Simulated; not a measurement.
```xyz
4
charge -1, multiplicity 1
O    -1.9590    0.9801    0.6186
Si   -0.7912    0.1031    0.1290
Si    1.3711    0.4864   -0.3828
F    -1.1259   -1.4831   -0.0922
```

Describe the molecule in this file.

Formula Si2OF(-). The point group is Cs. All atoms lie on one plane. Coordination: 1 Si trigonal planar.

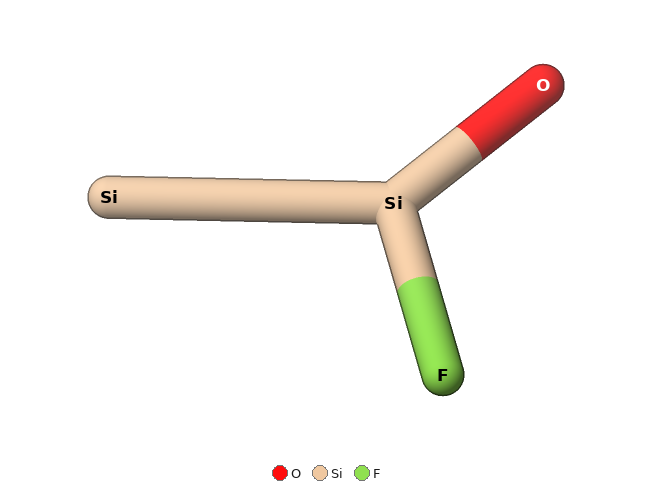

(Drawn from a calculation with the program.)

The CCSD(T)/def2-TZVPPD run behind this (4 atoms in its input) needed 51 s (wall time) on 2 threads of Arm Neoverse V1. The host was shared, so the time is rough. The program was a development build.
